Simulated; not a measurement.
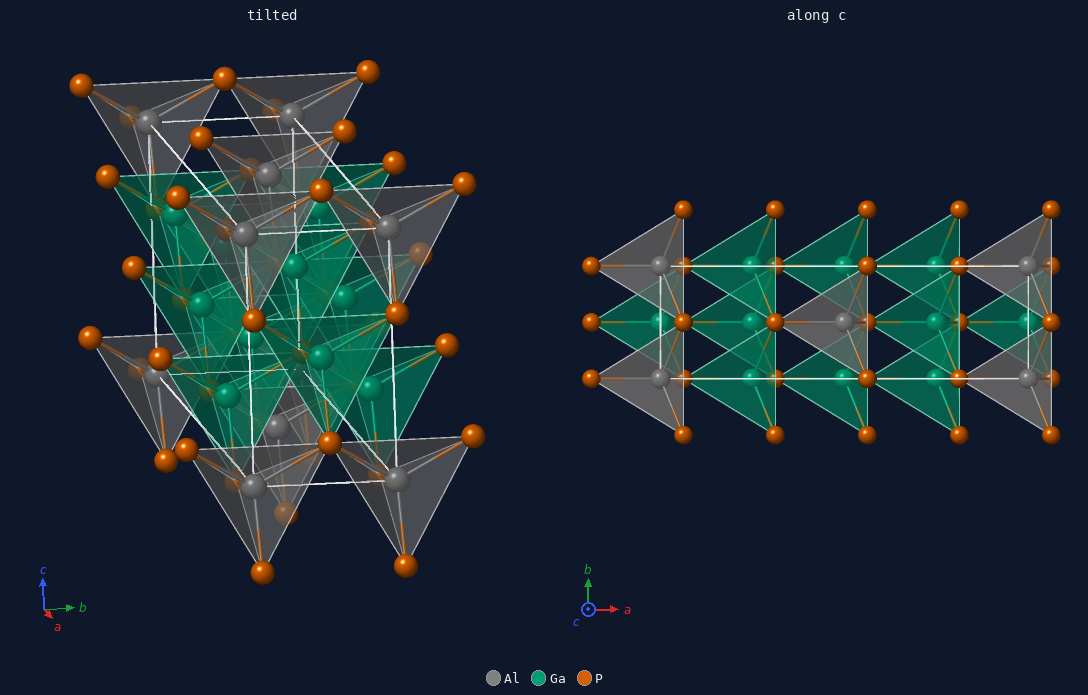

We look at a polyhedral model of the crystal slightly off an axis and along the c axis. The conventional unit cell is drawn as a box. A few atoms beyond the faces are included.

AlGa3P4, space group Cm (No. 8), a = 12.801 Å, b = 3.862 Å, c = 6.683 Å, α = 90.00°, β = 100.05°, γ = 90.00°. It goes back to a structure type filled with these elements by a generator (whether the compound takes this form wasn't checked). Earlier steps of the study, as a rule a relaxation of our own, may have changed the cell and positions, so they can lie some per cent off the listed ones. It went into a calculation with the program.

This one geometry was computed with an electronic-structure code (DFT, plane waves, PAW) at five levels of theory: PBE, PBE0, r2SCAN, PBE with spin-orbit coupling and HSE06. It was relaxed beforehand with r2SCAN.

Question: Which level gives the highest pressure at this volume, and what does that say about its equilibrium volume?

Answer: Highest: PBE (2.2 GPa) and PBE with spin-orbit coupling (2.2 GPa), which points to the largest equilibrium volume. Lowest, with the smallest volume: PBE0 (0.3 GPa), r2SCAN (0.0 GPa) and HSE06 (0.5 GPa). Levels within 0.5 GPa of each other can't be told apart.

Question: How does the band gap change with the level of theory?

Answer: PBE with spin-orbit coupling: a gap of 1.58 eV, indirect; PBE: a gap of 1.63 eV, indirect; r2SCAN: a gap of 1.88 eV, indirect; HSE06: a gap of 2.28 eV, indirect; PBE0: a gap of 2.94 eV, indirect.

Question: Collect the results in a table.

Answer:
| level | cutoff (eV) | k-mesh of the run's cell | gap (eV) | pressure (GPa) |
| --- | --- | --- | --- | --- |
| PBE | 420 | 8×8×4 | 1.63 | 2.2 |
| PBE0 | 420 | 4×4×2 | 2.94 | 0.3 |
| r2SCAN | 500 | 8×8×4 | 1.88 | 0.0 |
| PBE with spin-orbit coupling | 420 | 8×8×4 | 1.58 | 2.2 |
| HSE06 | 420 | 4×4×2 | 2.28 | 0.5 |

Gaps are taken on the k-mesh, the band path or extra points of each run.

Run times: 5 timed runs behind this (inputs of 8 atoms) took 20 s to 2.1 min of wall time each (median 1.8 min), on 4 threads of Arm Neoverse V2. Among them: PBE band structure, 20 s; r2SCAN single point, 28 s; HSE06 single point, 2 min; PBE0 single point, 2.1 min. Launch command: `dft run input.yaml --threads 4 --pin off --max-ram 6451MiB --backend cpu --events-out ev --progress --plain --runs-dir out`. This isn't a like-for-like benchmark. The hosts were shared with other jobs. The program was a development build.
